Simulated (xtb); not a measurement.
**Geometry relaxation, with input and output: CH3FOZn (part 1 of 3)**

The run: geometry relaxation of CH3FOZn. Method and program: GFN2-xTB (xtb 6.7.1).

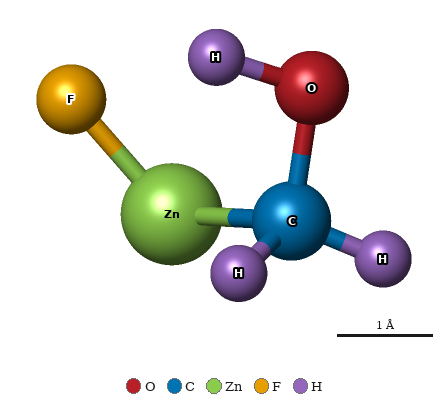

*The structure as given in the input (ball-and-stick view, seen at a tilt). Sticks mark near contacts.*

Bond lengths as drawn: C–H 1.05 to 1.14 Å, C–O 1.43 Å, C–Zn 2.08 Å, F–Zn 1.61 Å and H–O 1.11 Å.

Input file (coord)
```
$coord
     -0.244152615302      1.315041512866     -1.912761886085  o
      1.137577332502      0.734668825471      0.340642031225  c
      0.126914006530     -3.041268533189      0.822541090266  zn
     -2.817260398376     -3.450715492612      0.145508911596  f
     -2.212264579577      1.232347097652     -1.218854453122  h
      0.529539054643      1.805141983288      2.116606643148  h
      3.028701854460      1.148216490584     -0.105163258835  h
$end
```

Machine: 1 thread of Intel Xeon @ 2.70GHz, 189 GiB of memory available, shared host.

Run as:
```bash
xtb coord --gfn 2 -c 0 --opt extreme --parallel 1 > coord.out
```

What the program printed
```
* xtb version 6.7.1
   ID    Z sym.   atoms
    1    8 o      1
    2    6 c      2
    3   30 zn     3
    4    9 f      4
    5    1 h      5-7

           -------------------------------------------------
          |                Calculation Setup                |
           -------------------------------------------------

          program call               : xtb coord --gfn 2 -c 0 --opt extreme --parallel 1
          coordinate file            : coord
          omp threads                :                     1

           -------------------------------------------------
          |                 G F N 2 - x T B                 |
           -------------------------------------------------

      * Hamiltonian:
        H0-scaling (s, p, d)           1.850000    2.230000    2.230000
        zeta-weighting                 0.500000
      * Dispersion:
        s8                             2.700000
        a1                             0.520000
        a2                             5.000000
        s9                             5.000000
      * Repulsion:
        kExp                           1.500000    1.000000
        rExp                           1.000000
      * Coulomb:
        alpha                          2.000000
        third order                    shell-resolved
        anisotropic                    true
        a3                             3.000000
        a5                             4.000000
        cn-shift                       1.200000
        cn-exp                         4.000000
        max-rad                        5.000000

          ...................................................
          :                      SETUP                      :
          :.................................................:
          :  # basis functions                  19          :
          :  # atomic orbitals                  19          :
          :  # shells                           11          :
          :  # electrons                        22          :
          :  max. iterations                   250          :
          :  Hamiltonian                  GFN2-xTB          :
          :  restarted?                      false          :
          :  GBSA solvation                  false          :
          :  PC potential                    false          :
          :  electronic temp.          300.0000000     K    :
          :  accuracy                    1.0000000          :
          :  -> integral cutoff          0.2500000E+02      :
          :  -> integral neglect         0.1000000E-07      :
          :  -> SCF convergence          0.1000000E-05 Eh   :
          :  -> wf. convergence          0.1000000E-03 e    :
          :  Broyden damping             0.4000000          :
          :  net charge                          0          :
          :  unpaired electrons                  0          :
          ...................................................

 iter      E             dE          RMSdq      gap      omega  full diag
   1    -12.8322524 -0.128323E+02  0.106E+01    3.34       0.0  T
   2    -12.6508464  0.181406E+00  0.829E+00    4.74       1.0  T
   3    -12.9688450 -0.317999E+00  0.511E+00    2.94       1.0  T
   4    -13.0359073 -0.670623E-01  0.178E+00    3.08       1.0  T
   5    -13.0497850 -0.138777E-01  0.666E-01    3.07       1.0  T
   6    -13.0501274 -0.342372E-03  0.383E-01    3.01       1.0  T
   7    -13.0503557 -0.228307E-03  0.725E-02    3.04       1.0  T
   8    -13.0503687 -0.130803E-04  0.229E-02    3.03       1.7  T
   9    -13.0503697 -0.906474E-06  0.138E-02    3.03       2.7  T
  10    -13.0503699 -0.289368E-06  0.296E-03    3.03      12.8  T
  11    -13.0503699 -0.223229E-08  0.218E-03    3.03      17.3  T
  12    -13.0503700 -0.258106E-07  0.278E-04    3.03     135.9  T
  13    -13.0503700 -0.476756E-10  0.354E-05    3.03    1068.4  T

   *** convergence criteria satisfied after 13 iterations ***

         #    Occupation            Energy/Eh            Energy/eV
      -------------------------------------------------------------
         1        2.0000           -0.7592390             -20.6599
       ...           ...                  ...                  ...
         5        2.0000           -0.5474713             -14.8975
         6        2.0000           -0.5326976             -14.4954
         7        2.0000           -0.4901016             -13.3363
         8        2.0000           -0.4738846             -12.8951
         9        2.0000           -0.4532390             -12.3333
        10        2.0000           -0.4517529             -12.2928
        11        2.0000           -0.4034915             -10.9796 (HOMO)
        12                         -0.2920163              -7.9462 (LUMO)
        13                         -0.0850884              -2.3154
        14                         -0.0789867              -2.1493
        15                          0.0230856               0.6282
        16                          0.0941636               2.5623
       ...                                ...                  ...
        19                          0.3549822               9.6596
      -------------------------------------------------------------
                  HL-Gap            0.1114751 Eh            3.0334 eV
             Fermi-level           -0.3477539 Eh           -9.4629 eV

 SCC (total)                   0 d,  0 h,  0 min,  0.006 sec
 SCC setup                      ...        0 min,  0.000 sec (  1.814%)
 Dispersion                     ...        0 min,  0.000 sec (  0.748%)
 classical contributions        ...        0 min,  0.000 sec (  0.322%)
 integral evaluation            ...        0 min,  0.001 sec ( 11.957%)
 iterations                     ...        0 min,  0.003 sec ( 56.193%)
 molecular gradient             ...        0 min,  0.001 sec ( 26.199%)
 printout                       ...        0 min,  0.000 sec (  2.484%)

         :::::::::::::::::::::::::::::::::::::::::::::::::::::
         ::                     SUMMARY                     ::
         :::::::::::::::::::::::::::::::::::::::::::::::::::::
         :: total energy             -12.997803225258 Eh    ::
         :: gradient norm              0.132373446332 Eh/a0 ::
         :: HOMO-LUMO gap              3.033392906808 eV    ::
         ::.................................................::
         :: SCC energy               -13.050369509732 Eh    ::
         :: -> isotropic ES            0.091448063224 Eh    ::
         :: -> anisotropic ES          0.001787894780 Eh    ::
         :: -> anisotropic XC          0.000505383595 Eh    ::
         :: -> dispersion             -0.002649012468 Eh    ::
         :: repulsion energy           0.052566284474 Eh    ::
         :: add. restraining           0.000000000000 Eh    ::
         :: total charge              -0.000000000000 e     ::
         :::::::::::::::::::::::::::::::::::::::::::::::::::::

      -----------------------------------------------------------
     |                   =====================                   |
     |                        A N C O P T                        |
     |                   =====================                   |
     |               Approximate Normal Coordinate               |
     |                Rational Function Optimizer                |
      -----------------------------------------------------------
      -----------------------------------------------------------
     |                   =====================                   |
     |                        A N C O P T                        |
     |                   =====================                   |
     |               Approximate Normal Coordinate               |
     |                Rational Function Optimizer                |
      -----------------------------------------------------------

          ...................................................
          :                      SETUP                      :
          :.................................................:
          :   optimization level           extreme          :
          :   max. optcycles                   200          :
          :   ANC micro-cycles                  20          :
          :   degrees of freedom                15          :
          :.................................................:
          :   RF solver                   davidson          :
          :   write xtbopt.log                true          :
          :   linear?                        false          :
          :   energy convergence         0.5000000E-07 Eh   :
          :   grad. convergence          0.5000000E-04 Eh/α :
          :   maxmium RF displ.          1.0000000          :
          :   Hlow (freq-cutoff)         0.1000000E-01      :
          :   Hmax (freq-cutoff)         5.0000000          :
          :   S6 in model hess.         20.0000000          :
          ...................................................

generating ANC from exact Hessian ...
Using Lindh-Hessian (1995)
 Shifting diagonal of input Hessian by    5.6934504167418798E-003
 Lowest  eigenvalues of input Hessian
    0.000000    0.000000    0.000000    0.000000    0.000000    0.000000
    0.010000    0.012260    0.024462    0.025127    0.035005    0.061204
    0.084683    0.127557    0.155045    0.255748    0.650335    0.858375
 Highest eigenvalues
    0.255748    0.650335    0.858375    1.128827    1.254595    1.530076

........................................................................
.............................. CYCLE    1 ..............................
........................................................................

 iter      E             dE          RMSdq      gap      omega  full diag
   1    -13.0503700 -0.130504E+02  0.229E-05    3.03       0.0  T
   2    -13.0503700  0.673239E-11  0.341E-05    3.03    1107.1  T
   3    -13.0503700 -0.957989E-11  0.616E-06    3.03    6140.3  T
     SCC iter.                  ...        0 min,  0.001 sec
     gradient                   ...        0 min,  0.001 sec
 * total energy  :   -12.9978032 Eh     change       -0.2090772E-11 Eh
   gradient norm :     0.1323733 Eh/α   predicted     0.0000000E+00 (-100.00%)
   displ. norm   :     0.2000815 α      lambda       -0.2170619E-01
   maximum displ.:     0.1247708 α      in ANC's #12, #9, #10, ...

........................................................................
.............................. CYCLE    2 ..............................
........................................................................

 iter      E             dE          RMSdq      gap      omega  full diag
   1    -13.0711173 -0.130711E+02  0.598E-01    3.09       0.0  T
   2    -13.0702064  0.910941E-03  0.593E-01    3.11       1.0  T
   3    -13.0713851 -0.117871E-02  0.313E-01    3.07       1.0  T
   4    -13.0716036 -0.218559E-03  0.583E-02    3.09       1.0  T
   5    -13.0716188 -0.151157E-04  0.247E-02    3.09       1.5  T
   6    -13.0716200 -0.120400E-05  0.681E-03    3.09       5.6  T
   7    -13.0716200 -0.384834E-07  0.295E-03    3.09      12.8  T
   8    -13.0716200 -0.251047E-07  0.358E-04    3.09     105.6  T
   9    -13.0716200 -0.447411E-10  0.954E-05    3.09     396.2  T
     SCC iter.                  ...        0 min,  0.002 sec
     gradient                   ...        0 min,  0.001 sec
 * total energy  :   -13.0133283 Eh     change       -0.1552509E-01 Eh
   gradient norm :     0.0675993 Eh/α   predicted    -0.1128757E-01 ( -27.29%)
   displ. norm   :     0.2134084 α      lambda       -0.9878060E-02
   maximum displ.:     0.1217158 α      in ANC's #12, #1, #2, ...

........................................................................
.............................. CYCLE    3 ..............................
........................................................................

 iter      E             dE          RMSdq      gap      omega  full diag
   1    -13.0877445 -0.130877E+02  0.809E-01    3.08       0.0  T
   2    -13.0855608  0.218370E-02  0.831E-01    3.13       1.0  T
   3    -13.0885047 -0.294390E-02  0.402E-01    3.08       1.0  T
   4    -13.0888021 -0.297388E-03  0.107E-01    3.09       1.0  T
   5    -13.0888648 -0.627190E-04  0.129E-02    3.09       2.9  T
   6    -13.0888649 -0.709287E-07  0.490E-03    3.09       7.7  T
   7    -13.0888649 -0.263087E-07  0.201E-03    3.09      18.8  T
   8    -13.0888649 -0.383557E-08  0.402E-04    3.09      93.9  T
   9    -13.0888649 -0.726565E-10  0.176E-04    3.09     215.1  T
     SCC iter.                  ...        0 min,  0.002 sec
     gradient                   ...        0 min,  0.001 sec
 * total energy  :   -13.0160814 Eh     change       -0.2753066E-02 Eh
   gradient norm :     0.0579523 Eh/α   predicted    -0.5163972E-02 (  87.57%)
   displ. norm   :     0.1357509 α      lambda       -0.3225051E-02
   maximum displ.:     0.1013644 α      in ANC's #2, #1, #12, ...

........................................................................
.............................. CYCLE    4 ..............................
........................................................................

 iter      E             dE          RMSdq      gap      omega  full diag
   1    -13.0821517 -0.130822E+02  0.400E-01    3.07       0.0  T
   2    -13.0820801  0.715811E-04  0.258E-01    3.08       1.0  T
   3    -13.0815246  0.555480E-03  0.307E-01    3.06       1.0  T
   4    -13.0821957 -0.671023E-03  0.115E-02    3.08       3.3  T
   5    -13.0821960 -0.387288E-06  0.567E-03    3.08       6.7  T
   6    -13.0821960  0.143084E-07  0.366E-03    3.08      10.3  T
   7    -13.0821961 -0.447484E-07  0.789E-04    3.08      47.9  T
   8    -13.0821961 -0.124594E-08  0.195E-04    3.08     193.8  T
     SCC iter.                  ...        0 min,  0.002 sec
     gradient                   ...        0 min,  0.001 sec
 * total energy  :   -13.0176528 Eh     change       -0.1571436E-02 Eh
   gradient norm :     0.0211986 Eh/α   predicted    -0.1642243E-02 (   4.51%)
   displ. norm   :     0.1269269 α      lambda       -0.6809289E-03
   maximum displ.:     0.0876219 α      in ANC's #1, #3, #4, ...

........................................................................
.............................. CYCLE    5 ..............................
........................................................................
```

The xtb run behind this (7 atoms in its input) needed 0.12 s of wall time on one thread of Intel Xeon at 2.7 GHz. The machine was shared with other jobs, which can slow a run.
